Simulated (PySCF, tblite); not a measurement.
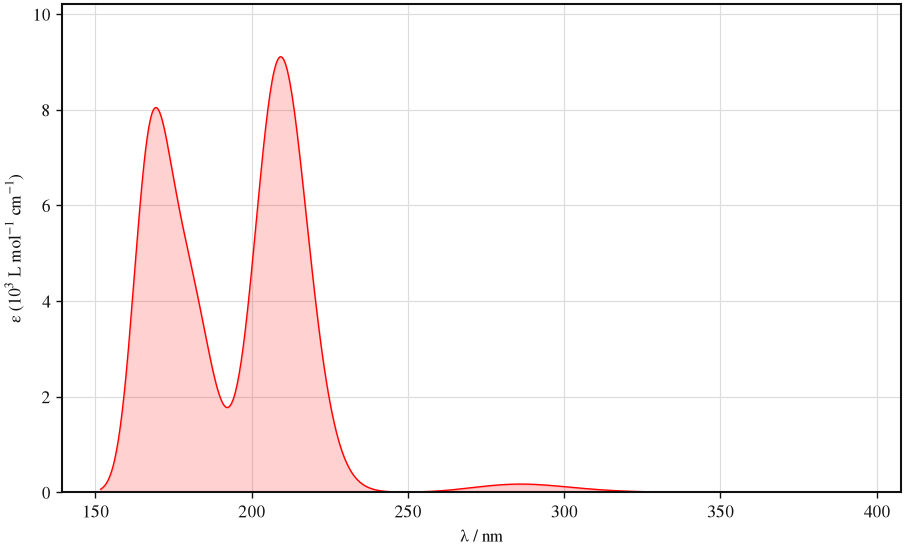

Vertical TDDFT excitations, ωB97X-D/def2-SVPD in PySCF 2.14.0, at a GFN2-xTB geometry (a minimum by its frequencies), gas phase. The lowest 8 singlet states are shown; each is broadened by a Gaussian of 1/e half-width 0.33 eV.

Which molecule gives this spectrum?
A. C₅H₈AsNO, SMILES C[C@]([AsH2])(C=O)CC#N
B. C₅H₈AsNO, SMILES O=CN1C=C[C@H]([AsH2])C1
C. C₅H₈AsNO, SMILES C#C[C@H]([AsH2])CNC=O

Answer. Option A. Its lowest singlet lies at 4.33 eV (f = 0.004) and the brightest of those computed is S2 at 5.92 eV (209 nm), f = 0.186, mainly HOMO−1 → LUMO (51 %).

Known limits of this run: the tight-binding geometry is rougher than a DFT one and adds to the error; one conformer of a flexible molecule; core orbitals are frozen in the response.
